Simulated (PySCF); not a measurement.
C6H12BNO2 (SMILES CCC[C@H](C)OB(O)C#N)

```xyz
22

C     3.0811   -0.5285    0.1803
C     1.8624    0.2254   -0.3397
C     0.6092   -0.1286    0.4562
C    -0.6719    0.4821   -0.1238
C    -0.7325    1.9984    0.0289
O    -1.7837   -0.0695    0.5683
B    -2.5873   -1.0425    0.0979
O    -3.5953   -1.5030    0.8632
C    -2.4096   -1.6642   -1.3151
N    -2.2420   -2.0947   -2.3642
H     3.9669   -0.2522   -0.3864
H     2.9360   -1.6025    0.0878
H     3.2566   -0.2961    1.2284
H     2.0516    1.2980   -0.2747
H     1.7030   -0.0229   -1.3911
H     0.7205    0.1983    1.4922
H     0.4841   -1.2148    0.4607
H    -0.7408    0.2166   -1.1890
H    -0.6420    2.2696    1.0778
H    -1.6837    2.3693   -0.3456
H     0.0692    2.4646   -0.5347
H    -3.6624   -1.0836    1.7216
```

Geometry: GFN2-xTB.

All numbers below come from PBE0/pcSseg-1, SCF density, gas phase, non-relativistic (PySCF).

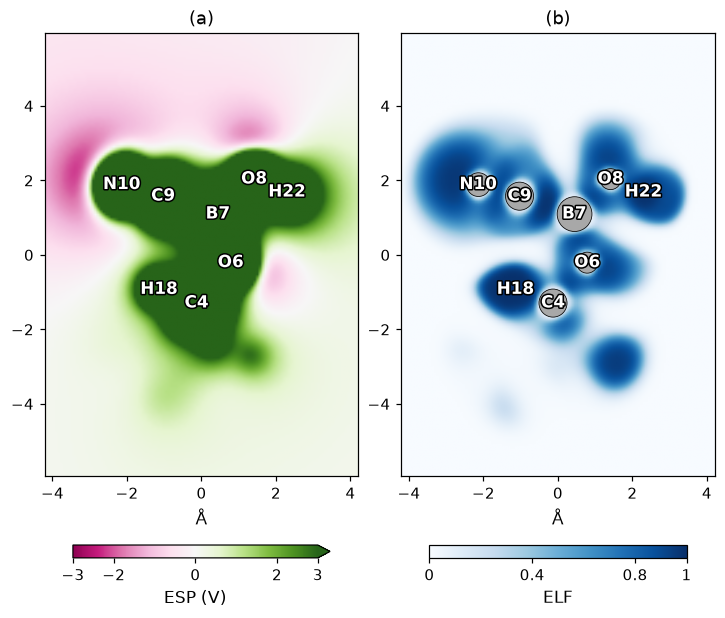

Figure 1. (a) molecular electrostatic potential; (b) ELF on the plane of atoms O6, B7 and O8. Grey discs cover the atomic cores in the ELF map.

### Interpret the plot.

The plane passes through C, O, B, N and H nuclei.
C–N (1.15 Å): the ELF peaks at about 0.90 between the atoms; a multiple bond.
B–O (1.35 Å): the ELF peaks at about 0.90 between the atoms (a short, strongly polar bond).
C–O (1.42 Å): the ELF peaks at about 0.90 between the atoms: a polar covalent bond.
C–B (1.55 Å): the ELF peaks at about 1 between the atoms; a covalent bond.
O–H (0.96 Å): the ELF climbs to about 1 towards the hydrogen, as it does in any bond to H; an ordinary covalent bond to hydrogen.
The ELF also peaks beside O6, N10 and O8, away from the bonds: lone-pair regions.
In this plane, outside the dense part of the molecule, the potential is most negative (−2.2 V) near N10.

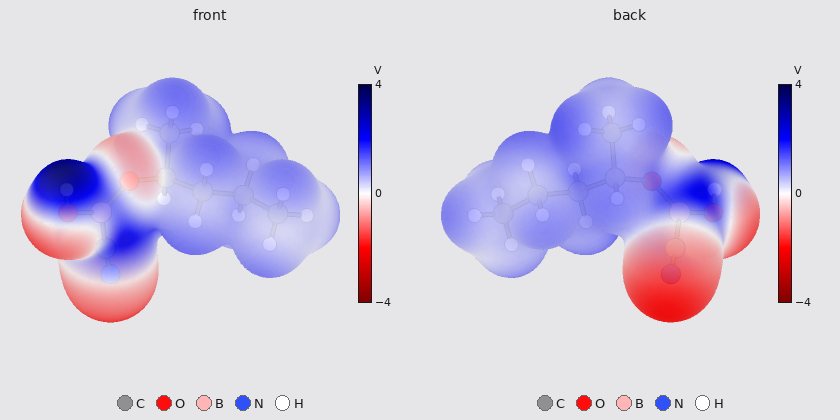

Figure 2. The electrostatic potential painted on the density surface at 0.004 e/bohr³, seen from the front and from behind; the colour scale runs from red (negative) to blue (positive).

### Describe the electrostatic potential map.

The most negative region (about −2.0 V, or −46 kcal/mol for a unit charge) lies over N10, the most positive (about +3.4 V, or +78 kcal/mol for a unit charge) over H22. N10 is a likely acceptor of a hydrogen bond.

### What dipole moment does the calculation give?

Its dipole moment is 4.37 D.

Run time: the PBE0/pcSseg-1 NMR shielding run behind this (22 atoms in its input) took 68 s (wall time) on one thread of Arm Neoverse V1, with a peak memory of 1.1 GiB. The host was shared with other jobs, which can slow a run.
